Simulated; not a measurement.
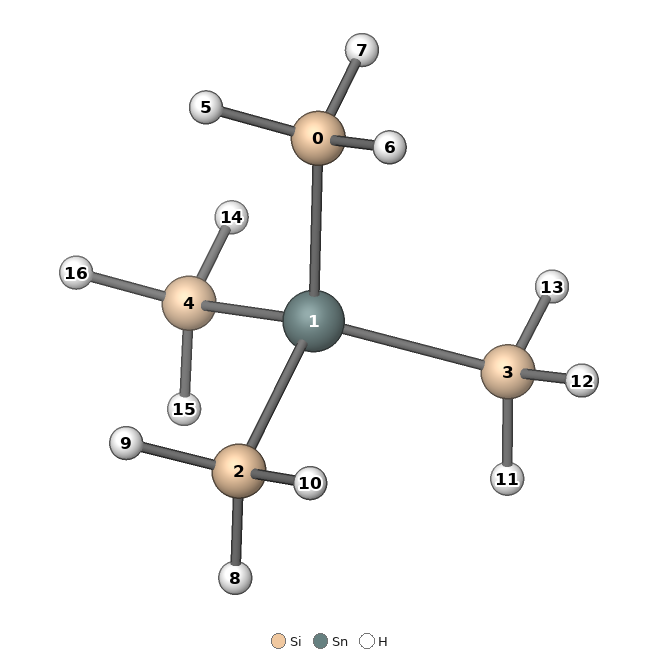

The picture shows the input geometry. Atoms are numbered from 0, in the order of the input.

Input:

```yaml
crystal:
  periodic: [false, false, false]
  atoms:
    - {symbol: Si, position_ang: [-0.384534, 1.384156, -2.120472]}
    - {symbol: Sn, position_ang: [-0.002532, -0.000817, 0.001839]}
    - {symbol: Si, position_ang: [2.467496, 0.130249, 0.673055]}
    - {symbol: Si, position_ang: [-0.637446, -2.443301, -0.444624]}
    - {symbol: Si, position_ang: [-1.451000, 0.928187, 1.901074]}
    - {symbol: H, position_ang: [-0.026293, 2.807252, -1.877855]}
    - {symbol: H, position_ang: [0.455606, 0.865045, -3.232718]}
    - {symbol: H, position_ang: [-1.812455, 1.316536, -2.531388]}
    - {symbol: H, position_ang: [2.708871, -0.664853, 1.906737]}
    - {symbol: H, position_ang: [2.856651, 1.542057, 0.933423]}
    - {symbol: H, position_ang: [3.327465, -0.407185, -0.415070]}
    - {symbol: H, position_ang: [-0.397354, -3.268562, 0.769330]}
    - {symbol: H, position_ang: [0.177925, -2.991485, -1.561345]}
    - {symbol: H, position_ang: [-2.075373, -2.543940, -0.811520]}
    - {symbol: H, position_ang: [-2.891392, 0.847716, 1.538918]}
    - {symbol: H, position_ang: [-1.229524, 0.147531, 3.147642]}
    - {symbol: H, position_ang: [-1.105113, 2.350912, 2.163072]}
basis:
  gaussian: {orbitals: def2-SVP}
hamiltonian: {xc: {name: revPBE}}
md: {timestep: 0.5 fs, n_steps: 30, ensemble: nve, temperature: 300, initial_velocities: maxwell_boltzmann, seed: 726}
```

Command:

```sh
dft run in.yaml --threads 2 --pin off --events-out ev --progress --plain --max-ram 22528MiB --backend cpu
```

What the program printed (its end):

```
mean field -37521.91598860 eV, -1378.9049793130 hartree, gradient 7.3e-6 eV, S^2 0.000000; 1 other end points of the search recorded, 0 dependent functions left out
the calculation of the forces begins
reference -37521.91605675 eV, -1378.9049818175 hartree; 45, 45 occupied and 113, 113 virtual orbitals, 1771 factors
md step    30: t =    15.00 fs  T =   227.6 K  F+E_penalty+E_count = -37521.91598860 eV  E_kin = 0.441228 eV  conserved = -37521.47476041 eV  (27 SCF iters)
Total energy: -37521.91605675 eV, -1378.9049818175 hartree
Atom 0 at    -0.379449     1.383244    -2.196832 Å, force    -0.296091    -0.084183     0.258140 eV/Å
Atom 1 at     0.018213    -0.010403     0.001856 Å, force     0.099675     0.881397     0.043357 eV/Å
Atom 2 at     2.525857     0.154972     0.677234 Å, force    -0.131855    -0.003411    -0.163628 eV/Å
Atom 3 at    -0.683204    -2.407853    -0.441560 Å, force    -0.347061    -0.268329     0.535807 eV/Å
Atom 4 at    -1.534634     0.908292     1.974182 Å, force     0.369937    -0.320787    -0.740026 eV/Å
Atom 5 at    -0.058583     2.808334    -1.910425 Å, force    -0.010723     0.360254     0.050553 eV/Å
Atom 6 at     0.350464     1.020375    -3.439786 Å, force     0.421158    -0.283824    -0.141198 eV/Å
Atom 7 at    -1.819886     1.249513    -2.595573 Å, force    -0.210642     0.089774     0.094491 eV/Å
Atom 8 at     2.779481    -0.729521     1.845079 Å, force     0.091898    -0.172388     0.321331 eV/Å
Atom 9 at     3.070349     1.518928     0.948957 Å, force    -0.138615     0.284876     0.163254 eV/Å
Atom 10 at     3.331975    -0.335423    -0.465579 Å, force     0.254033    -0.273900    -0.358314 eV/Å
Atom 11 at    -0.333664    -3.154636     0.812382 Å, force     0.090705    -0.247381     0.004499 eV/Å
Atom 12 at    -0.165742    -3.084660    -1.645002 Å, force     0.423690    -0.177418    -0.409599 eV/Å
Atom 13 at    -2.167703    -2.465511    -0.565169 Å, force    -0.338736     0.066051    -0.003427 eV/Å
Atom 14 at    -2.904949     0.837834     1.420354 Å, force    -0.524448    -0.085447    -0.040525 eV/Å
Atom 15 at    -1.407820     0.045327     3.177957 Å, force     0.017775    -0.190888     0.269881 eV/Å
Atom 16 at    -1.290670     2.322639     2.332850 Å, force     0.229300     0.425607     0.115404 eV/Å
Dipole moment:     0.003222    -0.018799     0.075407 e Å
```

The run converged.

Timing: the run behind this (17 atoms in its input) needed 1.9 min of wall time on 2 threads of AMD EPYC 7R13. The host was shared, so the time is rough. The program was a development build.
